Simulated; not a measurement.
# Cu(111) / 1 layer Rh(111) / Cu(111): resistance against film thickness, part 2 of 2

Aim: what a thin film of another metal adds to the resistance, first Cu(111) / 1 layer Rh(111) / Cu(111).

unnamed code; plane-wave DFT, PBE, PAW files; ballistic transport by layer matching (Landauer), zero bias; PAW set soft_1 (the session's first sound run).

So far. Step 2 (With 1 layer): The lead's potential steps by 7.4 meV from period to period, small in itself. The program estimates the junction's conductance to 4.3 % from the k-mesh, 1 % from the leads' distance from neutral and 2 % from their steps. Step 3 (With 3 layers, k-mesh 17×17×1, film layers 3): The conductance of the junction is 8.5e14 S/m², 2.7 % over the 8.3e14 S/m² of the last finished run, within the error estimates, leads' steps apart, of 4.3 and 2.3 %.

### 4. With 5 layers, k-mesh 17×17×1, film layers 5

The stack now holds 5 film layers; the k-mesh follows the cell, and the energies span -0.27 to 0.27 eV.

System of this step: Cu(111) / 5 layers Rh(111) / Cu(111). The cell holds 15 atoms: 10 Cu and 5 Rh. Its edges and angles: a = 2.556 Å, b = 2.556 Å, c = 33.022 Å, α = 90.0°, β = 90.0°, γ = 120.0°. It derives from Cu and Rh. Regions: lead, 10 atoms (10 Cu); films, 5 atoms (5 Rh). The structure is stacked along c, and the current runs across the ab planes.

input.yaml reads:

```yaml
crystal:
  lattice:
    - [2.5561627297, 0.0, 0.0]
    - [-1.2780813649, 2.2137018601, 0.0]
    - [0.0, 0.0, 33.0220819866]
  atoms:
    - { symbol: Cu, position: [0.0, 0.0, 0.0316015527] }
    - { symbol: Cu, position: [0.3333333333, 0.6666666667, 0.0948046581] }
    - { symbol: Cu, position: [0.6666666667, 0.3333333333, 0.1580077636] }
    - { symbol: Cu, position: [0.0, 0.0, 0.221210869] }
    - { symbol: Rh, position: [0.3333333333, 0.6666666667, 0.2896093163] }
    - { symbol: Rh, position: [0.6666666667, 0.3333333333, 0.3632031054] }
    - { symbol: Rh, position: [0.0, 0.0, 0.4367968946] }
    - { symbol: Rh, position: [0.3333333333, 0.6666666667, 0.5103906837] }
    - { symbol: Rh, position: [0.6666666667, 0.3333333333, 0.5839844729] }
    - { symbol: Cu, position: [0.0, 0.0, 0.6523829202] }
    - { symbol: Cu, position: [0.3333333333, 0.6666666667, 0.7155860256] }
    - { symbol: Cu, position: [0.6666666667, 0.3333333333, 0.778789131] }
    - { symbol: Cu, position: [0.0, 0.0, 0.8419922364] }
    - { symbol: Cu, position: [0.3333333333, 0.6666666667, 0.9051953419] }
    - { symbol: Cu, position: [0.6666666667, 0.3333333333, 0.9683984473] }
kpoints:
  mp_grid: { grid: [17, 17, 1] }
hamiltonian:
  xc: pbe
  pseudopotentials: { kind: paw, paw: { folder: soft_1 } }
scf:
  occupations: { method: fermi_dirac, width: 0.1 }
output:
  transmission:
    leads: [[0, 1]]
    kmesh: [32, 32]
    e_range: [-0.27, 0.27]
    de: 0.036
  write_potential: true
  write_density: true
  volumetric_format: npy
```

The run is started by

```bash
$ dft run input.yaml --threads 4 --pin off --max-ram 15360MiB --backend cpu --events-out ev --progress --plain --runs-dir out
```

Numbers of over 12 decimals in the logs are rounded to 6 here.

What it wrote:

```text
[...]
Crystal: 15 atoms, lattice volume = 186.858 Å³
Basis set: ecut = 420 eV, 3741 PW (Γ)
Bands: 165, of which v1, the nominal top of the filled ones, is band 138 counted from 1 (137 counted from 0)
Symmetry: 12 space group operations
[...]
k-points: 33 of 289
[...]
--- Transmission ---
  basis      : 55 plane waves across, 54 finite elements along
  points     : 102, standing for a mesh of 32 x 32
[...]
filled         : 7.4 meV over the level at which it is neutral
    channels       : 7.880859e-1 a spin
[...]
slowest decay  : 0.0481 /Å at (0.0938, 0.0000)
  junction   : crystal 0 to crystal 0, -1.39 to 29.55 Å
    transmission   : 6.265530e-1 a spin
[...]
resistance     : 2.2073e-4 Ω µm² beyond half of each lead's own
[key lines of the parts left out:]
SCF converged after 16 iterations
Free energy (F): -98265.376649 eV
Fermi energy:    18.541857 eV
```

Wall time 85 s (4 threads of Intel Xeon Platinum 8375C at 2.90GHz (Ice Lake), shared host); peak memory 1.4 GiB.

This step gave:

* free energy: -98265.3766 eV
* energy at zero smearing: -98265.1938 eV
* Fermi energy: 18.54 eV
* step of the lead's potential: 3 meV
* estimated errors of the lead's conductance: 0, 2.9, 0 % (band edges, k-mesh, distance from neutral)
* lead conductance per cell: 0.7890 G₀
* conductance of the junction: 8.72e14 S/m²
* junction conductance per cell: 0.6370 G₀
* estimated errors of the junction's conductance: 0.1, 0, 3.9, 1.2, 0.3 % (energy step, band edges, k-mesh, leads' steps, distance from neutral)
* area resistance that the stack adds (contact term taken off, spin by spin): 0.2207 fΩ m²

Per spin. Table of transmission, zone mean by energy, zero at the Fermi level:

| energy (eV) | transmission, zone mean |
| --- | --- |
| -0.270 | 0.601 |
| -0.234 | 0.590 |
| -0.198 | 0.619 |
| -0.162 | 0.626 |
| -0.126 | 0.651 |
| -0.090 | 0.645 |
| -0.054 | 0.646 |
| -0.018 | 0.649 |
| 0.018 | 0.627 |
| 0.054 | 0.623 |
| 0.090 | 0.613 |
| 0.126 | 0.597 |
| 0.162 | 0.581 |
| 0.198 | 0.586 |
| 0.234 | 0.590 |
| 0.270 | 0.598 |

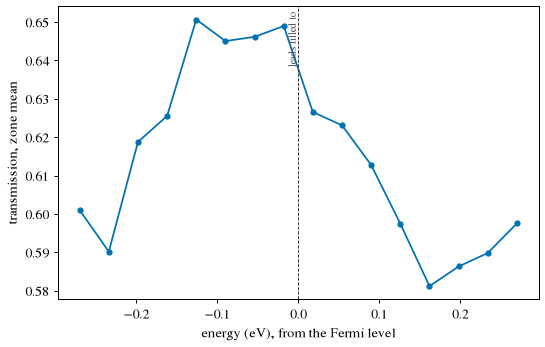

Transmission, zone mean, plotted against energy.

The conductance of the junction is 8.7e14 S/m², 2.0 % over the 8.5e14 S/m² of the last finished run, within the error estimates, leads' steps apart, of 2.3 and 3.9 %.

### 5. With 7 layers, k-mesh 17×17×1, film layers 7

The stack now holds 7 film layers; the k-mesh follows the cell, and the energies span -0.27 to 0.27 eV.

System of this step: Cu(111) / 7 layers Rh(111) / Cu(111). The cell holds 15 atoms: 8 Cu and 7 Rh. Its edges and angles: a = 2.556 Å, b = 2.556 Å, c = 33.708 Å, α = 90.0°, β = 90.0°, γ = 120.0°. It derives from Cu and Rh. Regions: lead, 8 atoms (8 Cu); films, 7 atoms (7 Rh). The structure is stacked along c, and the current runs across the ab planes.

input.yaml, the sections that differ from step 4:

```yaml
crystal:
  lattice:
    - [2.5561627297, 0.0, 0.0]
    - [-1.2780813649, 2.2137018601, 0.0]
    - [0.0, 0.0, 33.7083260066]
  atoms:
    - { symbol: Cu, position: [0.0, 0.0, 0.030958199] }
    - { symbol: Cu, position: [0.3333333333, 0.6666666667, 0.092874597] }
    - { symbol: Cu, position: [0.6666666667, 0.3333333333, 0.154790995] }
    - { symbol: Cu, position: [0.0, 0.0, 0.216707393] }
    - { symbol: Rh, position: [0.3333333333, 0.6666666667, 0.2837133646] }
    - { symbol: Rh, position: [0.6666666667, 0.3333333333, 0.3558089097] }
    - { symbol: Rh, position: [0.0, 0.0, 0.4279044549] }
    - { symbol: Rh, position: [0.3333333333, 0.6666666667, 0.5] }
    - { symbol: Rh, position: [0.6666666667, 0.3333333333, 0.5720955451] }
    - { symbol: Rh, position: [0.0, 0.0, 0.6441910903] }
    - { symbol: Rh, position: [0.3333333333, 0.6666666667, 0.7162866354] }
    - { symbol: Cu, position: [0.6666666667, 0.3333333333, 0.783292607] }
    - { symbol: Cu, position: [0.0, 0.0, 0.845209005] }
    - { symbol: Cu, position: [0.3333333333, 0.6666666667, 0.907125403] }
    - { symbol: Cu, position: [0.6666666667, 0.3333333333, 0.969041801] }
# kpoints, hamiltonian, scf, output: as in step 4
```

What it wrote:

```text
[...]
Crystal: 15 atoms, lattice volume = 190.741 Å³
Basis set: ecut = 420 eV, 3803 PW (Γ)
Bands: 163, of which v1, the nominal top of the filled ones, is band 136 counted from 1 (135 counted from 0)
Symmetry: 12 space group operations
[...]
k-points: 33 of 289
[...]
--- Transmission ---
  basis      : 55 plane waves across, 60 finite elements along
  points     : 102, standing for a mesh of 32 x 32
[...]
filled         : 18.3 meV over the level at which it is neutral
    channels       : 7.880859e-1 a spin
[...]
slowest decay  : 0.0525 /Å at (0.0938, 0.0000)
  junction   : crystal 0 to crystal 0, 0.70 to 32.32 Å
    transmission   : 6.158391e-1 a spin
[...]
resistance     : 2.7692e-4 Ω µm² beyond half of each lead's own
[key lines of the parts left out:]
SCF converged after 16 iterations
Free energy (F): -97820.401472 eV
Fermi energy:    19.365226 eV
```

Run time: 2.4 min. Hardware: 4 threads; peak memory 1.4 GiB.

This step gave:

- free energy: -97820.4015 eV
- energy at zero smearing: -97820.1796 eV
- Fermi energy: 19.37 eV
- step of the lead's potential: 6.1 meV
- estimated errors of the lead's conductance: 0, 2.9, 0.1 % (band edges, k-mesh, distance from neutral)
- lead conductance per cell: 0.7895 G₀
- conductance of the junction: 8.32e14 S/m²
- junction conductance per cell: 0.6076 G₀
- estimated errors of the junction's conductance: 0.2, 0, 3.4, 3, 0.8 % (energy step, band edges, k-mesh, leads' steps, distance from neutral)
- area resistance that the stack adds (contact term taken off, spin by spin): 0.2769 fΩ m²

Per spin. The transmission, zone mean by energy, zero at the Fermi level:

| energy (eV) | transmission, zone mean |
| --- | --- |
| -0.270 | 0.584 |
| -0.234 | 0.583 |
| -0.198 | 0.604 |
| -0.162 | 0.592 |
| -0.126 | 0.588 |
| -0.090 | 0.586 |
| -0.054 | 0.588 |
| -0.018 | 0.602 |
| 0.018 | 0.616 |
| 0.054 | 0.630 |
| 0.090 | 0.629 |
| 0.126 | 0.653 |
| 0.162 | 0.635 |
| 0.198 | 0.621 |
| 0.234 | 0.615 |
| 0.270 | 0.601 |

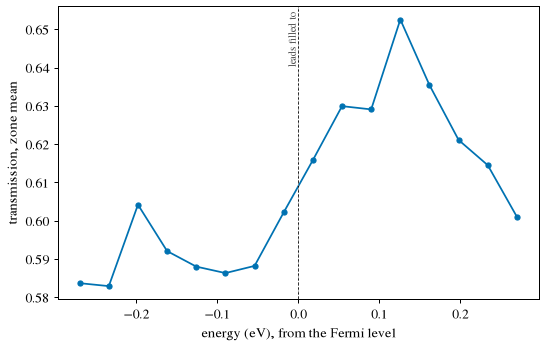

Transmission, zone mean against energy.

The conductance of the junction is 8.3e14 S/m², 4.6 % under the 8.7e14 S/m² of the last finished run, no more than the error estimates, leads' steps apart, of 3.9 and 3.4 % together.

### 6. With 9 layers, k-mesh 17×17×1, film layers 9

The stack now holds 9 film layers; the k-mesh follows the cell, and the energies span -0.27 to 0.27 eV.

System of this step: Cu(111) / 9 layers Rh(111) / Cu(111). The cell holds 18 atoms: 9 Cu and 9 Rh. Cell: a = 2.556 Å, b = 2.556 Å, c = 40.656 Å, α = 90.0°, β = 90.0°, γ = 120.0°. It derives from Cu and Rh. Regions: lead, 9 atoms (9 Cu); films, 9 atoms (9 Rh). The structure is stacked along c, and the current runs across the ab planes.

input.yaml, the sections that differ from step 5:

```yaml
crystal:
  lattice:
    - [2.5561627297, 0.0, 0.0]
    - [-1.2780813649, 2.2137018601, 0.0]
    - [0.0, 0.0, 40.6558644139]
  atoms:
    - { symbol: Cu, position: [0.0, 0.0, 0.0256678607] }
    - { symbol: Cu, position: [0.3333333333, 0.6666666667, 0.0770035821] }
    - { symbol: Cu, position: [0.6666666667, 0.3333333333, 0.1283393035] }
    - { symbol: Cu, position: [0.0, 0.0, 0.1796750249] }
    - { symbol: Rh, position: [0.3333333333, 0.6666666667, 0.2352305805] }
    - { symbol: Rh, position: [0.6666666667, 0.3333333333, 0.2950059702] }
    - { symbol: Rh, position: [0.0, 0.0, 0.3547813599] }
    - { symbol: Rh, position: [0.3333333333, 0.6666666667, 0.4145567496] }
    - { symbol: Rh, position: [0.6666666667, 0.3333333333, 0.4743321393] }
    - { symbol: Rh, position: [0.0, 0.0, 0.534107529] }
    - { symbol: Rh, position: [0.3333333333, 0.6666666667, 0.5938829187] }
    - { symbol: Rh, position: [0.6666666667, 0.3333333333, 0.6536583084] }
    - { symbol: Rh, position: [0.0, 0.0, 0.7134336981] }
    - { symbol: Cu, position: [0.3333333333, 0.6666666667, 0.7689892537] }
    - { symbol: Cu, position: [0.6666666667, 0.3333333333, 0.8203249751] }
    - { symbol: Cu, position: [0.0, 0.0, 0.8716606965] }
    - { symbol: Cu, position: [0.3333333333, 0.6666666667, 0.9229964179] }
    - { symbol: Cu, position: [0.6666666667, 0.3333333333, 0.9743321393] }
# kpoints, hamiltonian, scf, output: as in step 5
```

What it wrote:

```text
[...]
Crystal: 18 atoms, lattice volume = 230.055 Å³
Basis set: ecut = 420 eV, 4605 PW (Γ)
Bands: 195, of which v1, the nominal top of the filled ones, is band 162 counted from 1 (161 counted from 0)
Symmetry: 12 space group operations
[...]
k-points: 33 of 289
[...]
--- Transmission ---
  basis      : 55 plane waves across, 68 finite elements along
  points     : 102, standing for a mesh of 32 x 32
[...]
filled         : 18.7 meV over the level at which it is neutral
    channels       : 7.880859e-1 a spin
[...]
slowest decay  : 0.0534 /Å at (0.0938, 0.0000)
  junction   : crystal 0 to crystal 0, -0.70 to 37.87 Å
    transmission   : 6.069845e-1 a spin
[...]
resistance     : 3.1065e-4 Ω µm² beyond half of each lead's own
[key lines of the parts left out:]
SCF converged after 16 iterations
Free energy (F): -117250.995554 eV
Fermi energy:    19.573700 eV
```

Run time: 1.8 min. Hardware: 4 threads; peak memory 1.8 GiB.

Numbers from this step:

```
free energy                                                                : -117250.9956 eV
energy at zero smearing                                                    : -117250.7252 eV
Fermi energy                                                               : 19.57 eV
step of the lead's potential                                               : 5.1 meV
conductance of the junction                                                : 8.09e14 S/m²
junction conductance per cell                                              : 0.5910 G₀
estimated errors of the junction's conductance                             : 0.3, 0, 2.9, 2.8, 0.5 % (energy step, band edges, k-mesh, leads' steps, distance from neutral)
area resistance that the stack adds (contact term taken off, spin by spin) : 0.3106 fΩ m²
```

Per spin. The transmission, zone mean by energy, zero at the Fermi level:

| energy (eV) | transmission, zone mean |
| --- | --- |
| -0.270 | 0.604 |
| -0.234 | 0.602 |
| -0.198 | 0.632 |
| -0.162 | 0.609 |
| -0.126 | 0.605 |
| -0.090 | 0.607 |
| -0.054 | 0.603 |
| -0.018 | 0.591 |
| 0.018 | 0.607 |
| 0.054 | 0.561 |
| 0.090 | 0.577 |
| 0.126 | 0.604 |
| 0.162 | 0.611 |
| 0.198 | 0.673 |
| 0.234 | 0.639 |
| 0.270 | 0.620 |

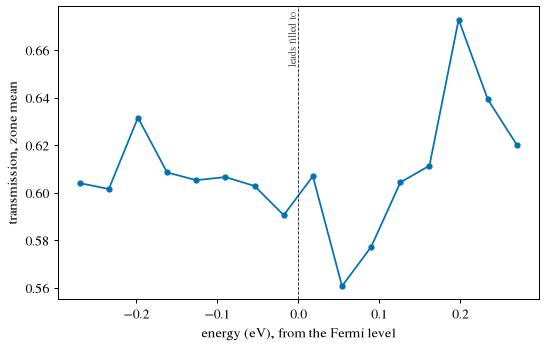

Transmission, zone mean against energy.

The conductance of the junction is 8.1e14 S/m², 2.7 % under the 8.3e14 S/m² of the last finished run, within the error estimates, leads' steps apart, of 3.4 and 2.9 %.

### 7. The ladder

Times are for 4 threads of Intel Xeon Platinum 8375C at 2.90GHz (Ice Lake), shared host. The runs compared:

| no. | film layers | area resistance that the stack adds (contact term taken off, spin by spin) (fΩ m²) | conductance of the junction (S/m²) | time | memory (GiB) |
| --- | --- | --- | --- | --- | --- |
| 1 | 1 | 0.2766 | 8.32e14 | 2.4 min | 0.99 |
| 2 | 3 | 0.2449 | 8.55e14 | 1.8 min | 1.1 |
| 3 | 5 | 0.2207 | 8.72e14 | 85 s | 1.4 |
| 4 | 7 | 0.2769 | 8.32e14 | 2.4 min | 1.4 |
| 5 | 9 | 0.3106 | 8.09e14 | 1.8 min | 1.8 |

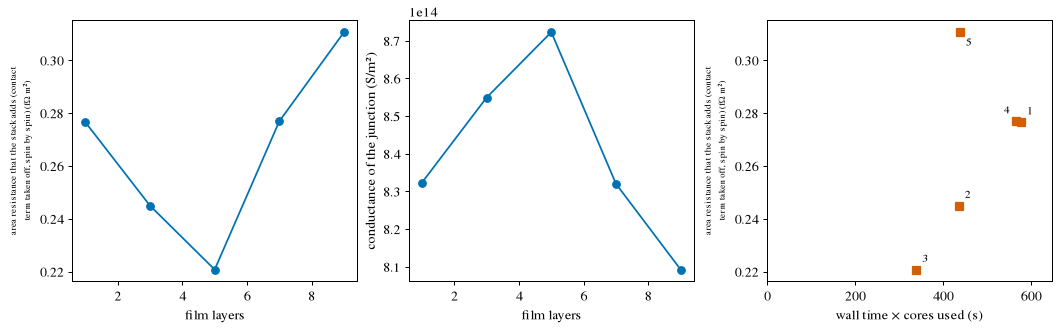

The series as plots; the last panel sets the first result against cost, with the runs numbered as in the table.

### 8. With 3 layers

This step: plane-wave DFT, PBE, PAW files; ballistic transport by layer matching (Landauer), zero bias; changed: basis.xc_grid = 4, scf.occupations.width = null, scf.occupations.method = "tetrahedron_uncorrected"; PAW set soft_1.

System of this step: Cu(111) / 3 layers Rh(111) / Cu(111). The cell holds 12 atoms: 9 Cu and 3 Rh. Its edges and angles: a = 2.556 Å, b = 2.556 Å, c = 26.075 Å, α = 90.0°, β = 90.0°, γ = 120.0°. It derives from Cu and Rh. Regions: lead, 9 atoms (9 Cu); films, 3 atoms (3 Rh). The structure is stacked along c, and the current runs across the ab planes.

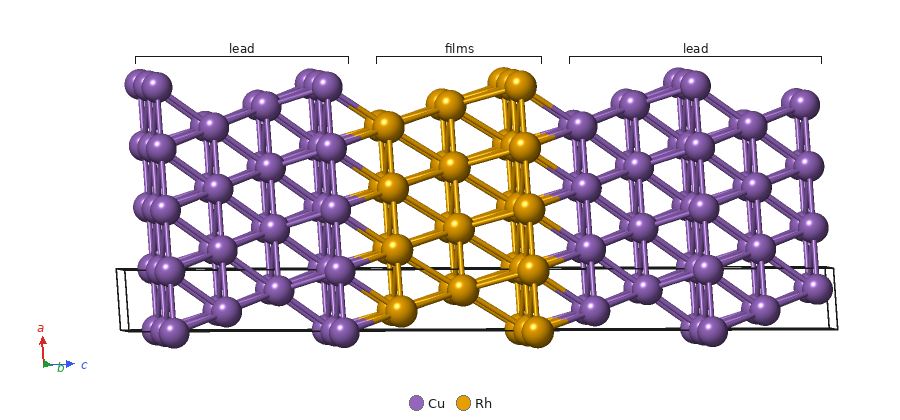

The cell of this step (copper purple, rhodium orange). 4×2×1 cells are drawn. Some periodic images of atoms are drawn too.

input.yaml, the sections that differ from step 6:

```yaml
crystal:
  lattice:
    - [2.5561627297, 0.0, 0.0]
    - [-1.2780813649, 2.2137018601, 0.0]
    - [0.0, 0.0, 26.0745435793]
  atoms:
    - { symbol: Cu, position: [0.0, 0.0, 0.0400217577] }
    - { symbol: Cu, position: [0.3333333333, 0.6666666667, 0.120065273] }
    - { symbol: Cu, position: [0.6666666667, 0.3333333333, 0.2001087884] }
    - { symbol: Cu, position: [0.0, 0.0, 0.2801523037] }
    - { symbol: Rh, position: [0.3333333333, 0.6666666667, 0.366775455] }
    - { symbol: Rh, position: [0.6666666667, 0.3333333333, 0.4599782423] }
    - { symbol: Rh, position: [0.0, 0.0, 0.5531810296] }
    - { symbol: Cu, position: [0.3333333333, 0.6666666667, 0.6398041809] }
    - { symbol: Cu, position: [0.6666666667, 0.3333333333, 0.7198476963] }
    - { symbol: Cu, position: [0.0, 0.0, 0.7998912116] }
    - { symbol: Cu, position: [0.3333333333, 0.6666666667, 0.879934727] }
    - { symbol: Cu, position: [0.6666666667, 0.3333333333, 0.9599782423] }
scf:
  occupations: { method: tetrahedron_uncorrected }
basis:
  xc_grid: 4
# kpoints, hamiltonian, output: as in step 6
```

What it wrote:

```text
[...]
Crystal: 12 atoms, lattice volume = 147.545 Å³
Basis set: ecut = 420 eV, 2937 PW (Γ), exchange–correlation on 72×72×720 points (64 copies of the dense FFT grid, shifted against one another)
Bands: 134, of which v1, the nominal top of the filled ones, is band 111 counted from 1 (110 counted from 0)
Symmetry: 12 space group operations
[...]
k-points: 33 of 289
[...]
SCF iter   1: F=—  HF=-78843.958570 eV  |F-HF|=—  |Δ(HF+E_count)|=         —  Δρ=1.83e-1  dr2=1.80e2  ethr=3.10e-3  ⟨swp⟩=4.1  Hψ=13126  notcnv=0  defer=104
[...]
SCF iter  20: F=-78834.551338 eV  HF=-78834.551338 eV  |F-HF|=1.55e-8  |Δ(HF+E_count)|=   2.41e-8  Δρ=3.31e-6  dr2=2.25e-8  ethr=4.50e-11  ⟨swp⟩=5.2  Hψ=14366  notcnv=0
SCF 1 converged in 20 iterations: F = -78834.551338 eV  dr2 = 2.25e-8
[...]
transmission: 411 of 4080 steps passed
transmission: 819 of 4080 steps passed
[...]
transmission: 4080 of 4080 steps passed
SCF converged after 20 iterations
Free energy (F): -78834.551338 eV
[...]
Internal energy: -78834.551106 eV  (E = F + TS)
E sigma→0 (E₀):  -78834.551338 eV
Entropy (-TS):   -0.000232 eV (-0.019 meV/atom)
Fermi energy:    17.995777 eV
[...]
--- Band table (eV; the first three rows and the last of 33) ---
  k-point 0: bands = [... 107 lower, 16.2246, 16.2246, 16.3217, 16.3217, 16.3625, 16.3625, 17.1581, 17.6351, ... 19 higher]
  k-point 1: bands = [... 107 lower, 16.2266, 16.2334, 16.3259, 16.3653, 16.5225, 16.7802, 17.2930, 17.5611, ... 19 higher]
  k-point 2: bands = [... 107 lower, 16.2396, 16.3375, 16.3748, 16.3960, 16.7658, 17.1468, 17.4446, 17.4453, ... 19 higher]
  k-point 32: bands = [... 107 lower, 18.1159, 20.7081, 20.7202, 20.8116, 20.9555, 21.2166, 21.5320, 21.8513, ... 19 higher]
--- Transmission ---
  basis      : 55 plane waves across, 40 finite elements along
  points     : 102, standing for a mesh of 32 x 32
[...]
filled         : 10.3 meV over the level at which it is neutral
    channels       : 7.880859e-1 a spin
[...]
slowest decay  : 0.0500 /Å at (0.0938, 0.0000)
  junction   : crystal 0 to crystal 0, -0.70 to 23.29 Å
    transmission   : 6.257492e-1 a spin
[...]
resistance     : 2.4491e-4 Ω µm² beyond half of each lead's own
```

Wall time 46 s (4 threads); peak memory 1.2 GiB; 2.8 min of CPU time.

This step gave:

- free energy: -78834.5513 eV
- Fermi energy: 18.00 eV
- step of the lead's potential: 1.4 meV
- lead conductance per cell: 0.7890 G₀
- conductance of the junction: 8.54e14 S/m²
- junction conductance per cell: 0.6239 G₀
- estimated errors of the junction's conductance: 0.2, 0, 2.3, 0.4, 0.3 % (energy step, band edges, k-mesh, leads' steps, distance from neutral)
- area resistance that the stack adds (contact term taken off, spin by spin): 0.2449 fΩ m²

Per spin. Table of transmission, zone mean by energy, zero at the Fermi level:

| energy (eV) | transmission, zone mean |
| --- | --- |
| -0.270 | 0.561 |
| -0.234 | 0.561 |
| -0.198 | 0.576 |
| -0.162 | 0.565 |
| -0.126 | 0.586 |
| -0.090 | 0.593 |
| -0.054 | 0.612 |
| -0.018 | 0.620 |
| 0.018 | 0.626 |
| 0.054 | 0.635 |
| 0.090 | 0.630 |
| 0.126 | 0.621 |
| 0.162 | 0.626 |
| 0.198 | 0.597 |
| 0.234 | 0.584 |
| 0.270 | 0.571 |

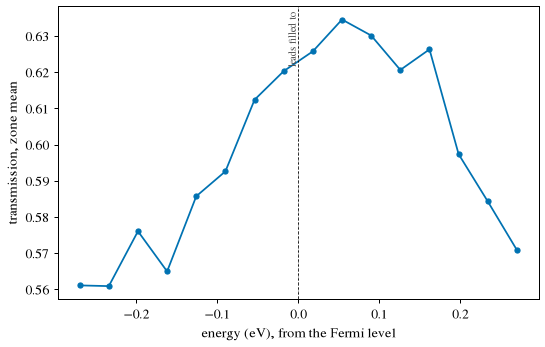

Transmission, zone mean against energy.

With the changed settings the conductance of the junction moves by -0.071 % from the earlier run's 8.5e14 S/m².

### 9. Summary of results

```
area resistance, 1 layer  : 0.277 fΩ m²
area resistance, 3 layers : 0.245 fΩ m²
area resistance, 5 layers : 0.221 fΩ m²
area resistance, 7 layers : 0.277 fΩ m²
area resistance, 9 layers : 0.311 fΩ m²
```

The stack adds 0.28 fΩ m² with 1 layer and 0.31 fΩ m² with 9. From 3 to 9 layers it grows by 27 %, though no single step exceeds the two runs' error estimates together; nothing scatters inside a perfect film, so this is no ohmic growth. Atoms sit on ideal sites and aren't relaxed. Rh(111) is compressed by 4.9 % in plane to fit Cu(111).

[Logs are printed without paths, hosts, clocks, repeated set-up lines and the standing remarks that a program may print on its own settings, such as how far it seeks lower states.]

[Hosts, paths, dates, database ids (printed as entryN), source tags and the programs' standing remarks are cut or masked in the printed files.]
